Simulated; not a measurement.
# Layer-resolved density of states of 1T-TiTe₂ bilayer

The density of states of 1T-TiTe₂ bilayer, projected onto the atoms of each layer (PBE-D3(BJ), 42 × 42 k-points in the plane). Symbols along the top name the layers, the dashed line is the Fermi level. The brightest or darkest 1 % of values share one colour.

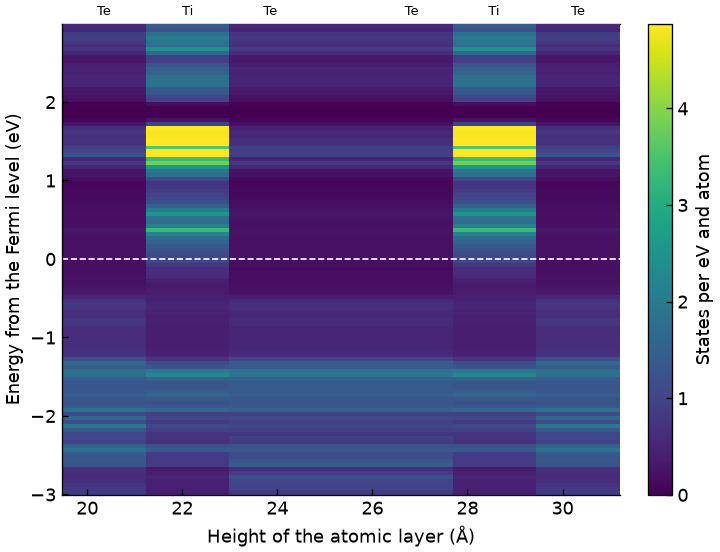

Within 1 eV of the Fermi level the Ti layers at 22.1 and 28.6 Å have the most states, 1.01 per eV and atom, and the Te layers at 23.9 and 26.8 Å the fewest, 0.28. Spin–orbit coupling is left out.

Unless a measurement is named, the values are calculated.

Run time: 4.3 min on 4 threads of Arm Neoverse V1, shared host (SCF, bands and DOS, PBE-D3(BJ), TiTe2, 6 atoms, k-mesh 42×42×1, cutoff 420 eV).
